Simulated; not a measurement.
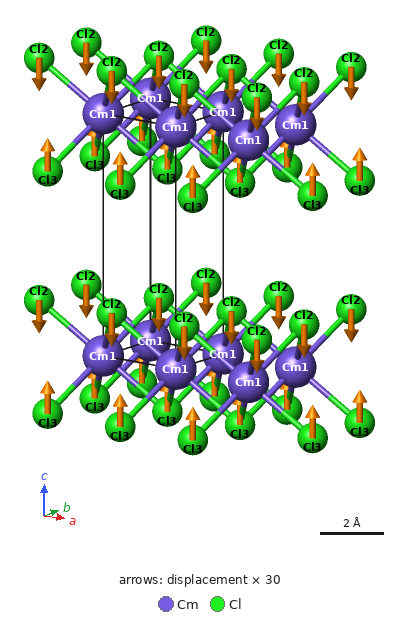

A relaxation of crystalline CmCl2 (built on the CdI2 type). The starting structure is drawn; orange arrows show the displacements (the part carried along by the change of the cell is left out), 30 times their true length.

The picture is a ball-and-stick view of the cell of the calculation, repeated 2 × 1 × 1 with one cell outlined, seen slightly off an axis.

Case: volume × 1.040.

Computed with DFT PBEsol, scalar-relativistic, plane waves, PAW. Settings: plane-wave cutoff 420 eV; k-point mesh 10 × 10 × 4; occupations gaussian; smearing width 0.05 eV; collinear spin; cell relaxed at fixed volume; force threshold 0.01 eV/Å; at most 40 steps.

Q: What did the optimiser do to the structure, and how much energy did it gain?

A: The largest moves relative to the cell, 0.036 Å, are those of Cl2 and Cl3. Cl2 goes along −c. Cm stays in place. The drawn cell changes at constant volume: a = b 3.841 → 3.806 Å (−0.9 %), c 7.784 → 7.928 Å (+1.8 %). Near-neighbour distances that change, for instance: Cm1–Cl2 2.775 → 2.756 Å. The space group stays P-3m1 (No. 164). Over 4 accepted moves (5 points after the start) the energy falls by 5.4 meV per cell of the calculation. Largest force component: 0.15 eV/Å at the start, 0.0027 eV/Å at the end. Pressure: −0.85 GPa at the start and −0.06 GPa at the end. At 1 point the geometry stayed and the basis and grid were re-selected for the new cell (energy shift of less than 0.05 meV per cell of the calculation at most each time). The run may lie on a higher electronic state than the lowest, so the end point isn't shown to be the ground-state structure. The run took roughly 90 core-seconds on a shared host.
